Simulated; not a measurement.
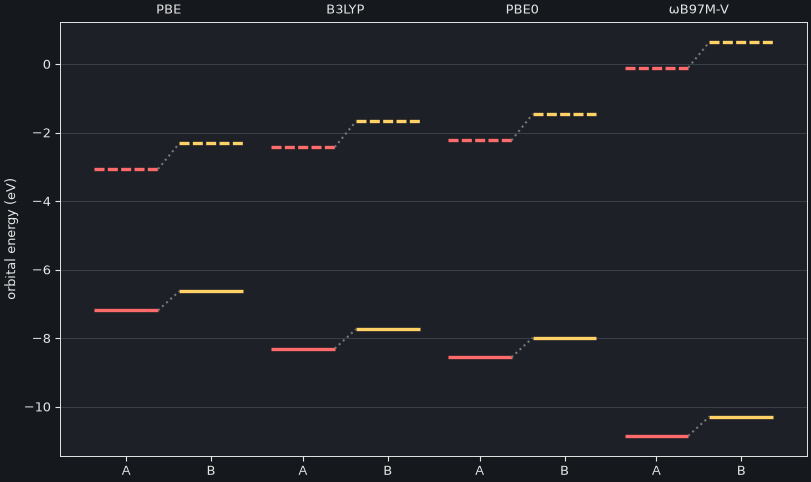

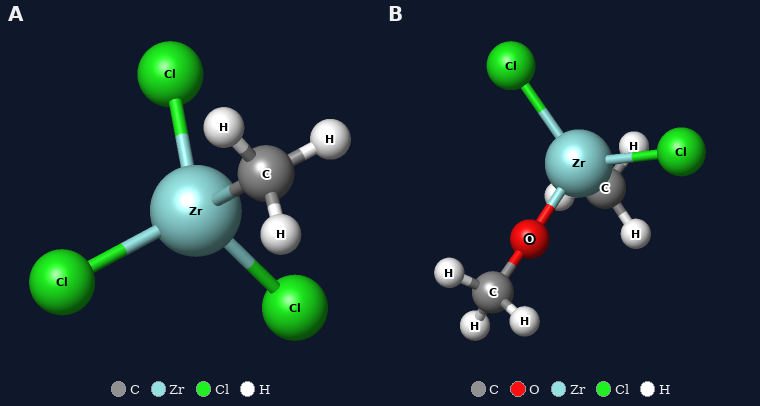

One change: A, CH₃Cl₃Zr (SMILES [CH3][Zr]([Cl])([Cl])[Cl]), becomes B, C₂H₆Cl₂OZr (SMILES C[O][Zr]([CH3])([Cl])[Cl]). Cl on Zr is replaced by CH₃O (bound through O). HOMO (solid) and LUMO (dashed) computed in def2-TZVPP at PBE0-D4/def2-TZVP geometries, both minima by their frequencies, gas phase. Empty levels above zero depend strongly on the basis.

Q: What does the change do to HOMO and LUMO?

A: PBE: the HOMO rises by 0.56 eV, the LUMO rises by 0.75 eV, and the separation goes from 4.12 to 4.31 eV. B3LYP: the HOMO rises by 0.57 eV, the LUMO rises by 0.75 eV, and the separation goes from 5.88 to 6.07 eV. PBE0: the HOMO rises by 0.57 eV, the LUMO rises by 0.77 eV, and the separation goes from 6.33 to 6.53 eV. ωB97M-V: the HOMO rises by 0.57 eV, the LUMO rises by 0.75 eV, and the separation goes from 10.75 to 10.93 eV.

Q: Do the functionals agree on the effect?

A: They agree on the direction for both levels; the HOMO shift lies between 0.56 and 0.57 eV and the LUMO shift between 0.75 and 0.77 eV, while the separations themselves differ by up to 6.6 eV between functionals.

Caveats: core potentials past krypton; one conformer of each flexible molecule.
